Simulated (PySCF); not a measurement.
**triplet SF2 at 6 levels**

Aim: a comparison of 6 runs (UB3LYP/6-31G*, U-r2SCAN/def2-TZVP, UB2PLYP/def2-TZVP, UBLYP/def2-TZVP, UCAM-B3LYP/def2-TZVP, UPBE0/def2-TZVP) of triplet SF2. Input form: a Python script.

The results are computed with PySCF 2.14.0.

3 further runs of the same task are left out: 3 set aside as unsound or not needed. Runs told in other sessions of the task aren't counted.

**1. Starting point**

The species is SF2 (3 atoms), meant as a triplet with charge 0. As SMILES of the parent species, `FSF`. The shape is that of a GFN2-xTB optimisation. That shape belongs to the parent species and isn't relaxed for this state.

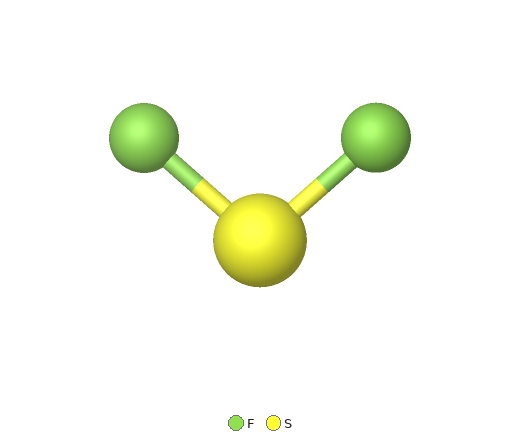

The structure, seen from a chosen angle (fluorine green, sulfur yellow).

**2. The energy at UB3LYP/6-31G(d) (spherical functions) (run 1)**

input.xyz reads:

```xyz
3

F      0.454740     1.131520     0.375070
S     -0.626960     0.131720    -0.328340
F      0.172220    -1.263230    -0.046730
```

job.py reads:

```python
from pyscf import gto, dft

system = gto.Mole()
system.atom = 'input.xyz'
system.spin = 2
system.max_memory = 1860
system.charge = 0
system.basis = '6-31g*'
system.verbose = 4
system.build()

myscf = dft.UKS(system)
myscf.xc = 'b3lyp'
myscf.grids.level = 5
myscf.conv_tol = 1e-10
myscf.kernel()
if not myscf.converged:
    myscf = myscf.newton().run(myscf.mo_coeff, myscf.mo_occ)

energy = myscf.e_tot
print('Final energy', energy)
```

Command:

```
$ OMP_NUM_THREADS=1 python job.py
```

The log of the run:

```text
PySCF version 2.14.0

[INPUT] num. atoms = 3
[INPUT] num. electrons = 34
[INPUT] charge = 0
[INPUT] spin (= nelec alpha-beta = 2S) = 2
[INPUT] symmetry False subgroup None
[INPUT] Mole.unit = angstrom
[INPUT] Symbol           X                Y                Z      unit          X                Y                Z       unit  Magmom
[INPUT]  1 F      0.454740000000   1.131520000000   0.375070000000 AA    0.859334057885   2.138262904468   0.708779577541 Bohr   0.0
[INPUT]  2 S     -0.626960000000   0.131720000000  -0.328340000000 AA   -1.184782691057   0.248914725128  -0.620472675740 Bohr   0.0
[INPUT]  3 F      0.172220000000  -1.263230000000  -0.046730000000 AA    0.325448633173  -2.387158732334  -0.088306901801 Bohr   0.0

nuclear repulsion = 110.880898180369
number of shells = 20
number of NR pGTOs = 105
number of NR cGTOs = 46
basis = 6-31g*
ecp = {}

[... 34 lines left out ...]
[... the frontier-level lines of each cycle are left out ...]
[... 5 lines left out ...]
[... 5 lines left out ...]
[... 5 lines left out ...]
[... 5 lines left out ...]
[... 5 lines left out ...]
[... 5 lines left out ...]
[... 5 lines left out ...]

cycle= 8 E= -597.700120571857  delta_E= -3.47e-07  |g|= 8.6e-05  |ddm|= 0.00113


cycle= 9 E= -597.700120585809  delta_E= -1.4e-08  |g|= 2.45e-05  |ddm|= 0.000302


cycle= 10 E= -597.700120586218  delta_E= -4.09e-10  |g|= 2.47e-06  |ddm|= 4.45e-05


cycle= 11 E= -597.700120586228  delta_E= -1e-11  |g|= 1.01e-06  |ddm|= 9.83e-06


Extra cycle  E= -597.700120586228  delta_E= -4.55e-13  |g|= 1.09e-06  |ddm|= 4.9e-06
converged SCF energy = -597.700120586228  <S^2> = 2.0042722  2S+1 = 3.0028468
Final energy -597.7001205862284
```

Run time: 8.1 s. Hardware: 1 thread of Arm Neoverse V1, shared host; peak memory 0.27 GiB.

**3. A single-point energy at U-r2SCAN/def2-TZVP (run 2)**

mol.xyz reads:

```xyz
3
F2S
F      0.454740     1.131520     0.375070
S     -0.626960     0.131720    -0.328340
F      0.172220    -1.263230    -0.046730
```

run.py reads:

```python
from pyscf import gto, dft

mol = gto.M(
    atom='mol.xyz',
    spin=2,
    max_memory=1860,
    verbose=3,
    basis='def2-tzvp',
    charge=0,
)

mf = dft.UKS(mol)
mf.xc = 'r2scan'
mf.conv_tol = 1e-10
mf.grids.level = 5
mf.kernel()
if not mf.converged:
    mf = mf.newton().run(mf.mo_coeff, mf.mo_occ)

e_final = mf.e_tot
print('E(%s) = %.9f' % ('R2SCAN', e_final))
```

Command:

```
$ OMP_NUM_THREADS=1 python run.py
```

The log of the run:

```text
WARN: HOMO -0.110903726359521 >= LUMO -0.234714580291296

WARN: HOMO -0.152780205629852 >= LUMO -0.205258085594608

WARN: HOMO -0.14575343473288 >= LUMO -0.199035024731877

WARN: HOMO -0.149802867536306 >= LUMO -0.193406308297426

WARN: HOMO -0.151407112797968 >= LUMO -0.193792130550612

WARN: HOMO -0.150128681026007 >= LUMO -0.191801878616246

WARN: HOMO -0.150176465803557 >= LUMO -0.191580051860505

WARN: HOMO -0.150557395323089 >= LUMO -0.19171644243761

WARN: HOMO -0.150519000422347 >= LUMO -0.191634999718268

WARN: HOMO -0.150511489603459 >= LUMO -0.191624853854414

WARN: HOMO -0.150513044787779 >= LUMO -0.191626343890256

WARN: HOMO -0.150512096260532 >= LUMO -0.191625851499573

WARN: HOMO -0.150512371407578 >= LUMO -0.191626149437603

converged SCF energy = -597.739672834212  <S^2> = 2.0083409  2S+1 = 3.0055555
E(R2SCAN) = -597.739672834
```

Wall time 47 s (1 thread of Arm Neoverse V1, shared host); peak memory 0.54 GiB.

Run 3 isn't shown in full; the table further down has it.

**4. The energy at UBLYP/def2-TZVP (run 4)**

Edit input.xyz of step 2 so:

```diff
@@ -1,3 +1,3 @@
 3
-
+F2S
 F      0.454740     1.131520     0.375070
```

run.py reads:

```python
from pyscf import gto, dft

system = gto.M(
    atom='input.xyz',
    max_memory=1860,
    verbose=3,
    charge=0,
    spin=2,
    basis='def2-tzvp',
)

myscf = dft.UKS(system)
myscf.xc = 'blyp'
myscf.grids.level = 5
myscf.conv_tol = 1e-10
myscf.kernel()
if not myscf.converged:
    myscf = myscf.newton().run(myscf.mo_coeff, myscf.mo_occ)

e_final = myscf.e_tot
print('E = %.10f Eh' % e_final)
```

Command:

```
$ OMP_NUM_THREADS=1 python run.py
```

The log of the run:

```text
WARN: HOMO -0.105726332961666 >= LUMO -0.220768690690115

WARN: HOMO -0.129115212320537 >= LUMO -0.195407585306938

WARN: HOMO -0.124823539979934 >= LUMO -0.202222068664192

WARN: HOMO -0.131747199798104 >= LUMO -0.200912392282412

WARN: HOMO -0.132292259891408 >= LUMO -0.202393376343963

WARN: HOMO -0.131045752061419 >= LUMO -0.201012937335634

WARN: HOMO -0.13067452772544 >= LUMO -0.20053180894881

WARN: HOMO -0.130958323176332 >= LUMO -0.200712593643303

WARN: HOMO -0.13096114196318 >= LUMO -0.200693852422432

WARN: HOMO -0.130956023032982 >= LUMO -0.200688862112834

WARN: HOMO -0.130956386375091 >= LUMO -0.200688586142569

WARN: HOMO -0.130956487312867 >= LUMO -0.200688921436999

converged SCF energy = -597.844718357273  <S^2> = 2.002742  2S+1 = 3.0018274
E = -597.8447183573 Eh
```

Wall time 18 s (1 thread of Arm Neoverse V1, shared host); peak memory 0.5 GiB.

Run 5 isn't shown in full; the table further down has it.

**5. The energy at UPBE0/def2-TZVP (run 6)**

job.py reads:

```python
from pyscf import gto, dft

mol = gto.M(
    atom='''
F      0.454740     1.131520     0.375070
S     -0.626960     0.131720    -0.328340
F      0.172220    -1.263230    -0.046730
''',
    basis='def2-tzvp',
    max_memory=1860,
    verbose=3,
    spin=2,
)

mf = dft.UKS(mol, xc='pbe0')
mf.grids.level = 5
mf.conv_tol = 1e-10
mf.kernel()
if not mf.converged:
    mf = mf.newton().run(mf.mo_coeff, mf.mo_occ)

e_tot = mf.e_tot
print('E(%s) = %.9f' % ('PBE0', e_tot))
```

Command:

```
$ OMP_NUM_THREADS=1 python job.py
```

The log of the run:

```text
WARN: HOMO -0.105975638334882 >= LUMO -0.239821678322421

converged SCF energy = -597.514450015196  <S^2> = 2.0066016  2S+1 = 3.0043978
E(PBE0) = -597.514450015
```

It took 21 s on 1 thread of Arm Neoverse V1, shared host; peak memory 0.5 GiB.

**6. Overview of the runs**

| run | level | frozen core orbitals | energy (Eh) | dipole moment (D) | HOMO energy (eV) | ⟨S²⟩ | wall time |
| --- | --- | --- | --- | --- | --- | --- | --- |
| 1 | UB3LYP/6-31G* (spherical functions) | – | -597.700121 | 0.95 | -4.35 | 2.004 | 8.1 s |
| 2 | U-r2SCAN/def2-TZVP | – | -597.739673 | 0.84 | -4.10 | 2.008 | 47 s |
| 3 | UB2PLYP/def2-TZVP | 7 | -597.609058 | 1.27 | -6.46 | 2.014 | 24 s |
| 4 | UBLYP/def2-TZVP | – | -597.844718 | 0.85 | -3.56 | 2.003 | 18 s |
| 5 | UCAM-B3LYP/def2-TZVP | – | -597.810182 | 1.12 | -6.53 | 2.006 | 31 s |
| 6 | UPBE0/def2-TZVP | – | -597.514450 | 1.00 | -5.16 | 2.007 | 21 s |

**7. Summary of results**

| quantity | value |
| --- | --- |
| run 6: total energy | -597.51445 Eh |
| run 6: dipole moment | 1.00 D |
| run 6: HOMO energy (highest over α and β) | -5.16 eV |
| run 6: LUMO energy (lowest over α and β) | -4.43 eV |
| run 6: ⟨S²⟩ | 2.007 |

**Reading.** The dipole moment (its size) runs from 0.84 D (U-r2SCAN/def2-TZVP) to 1.27 D (UB2PLYP/def2-TZVP). A double hybrid's value is that of its SCF part. Totals of different functionals can't be ranked against each other. All runs together took 2.5 min, the longest 47 s.
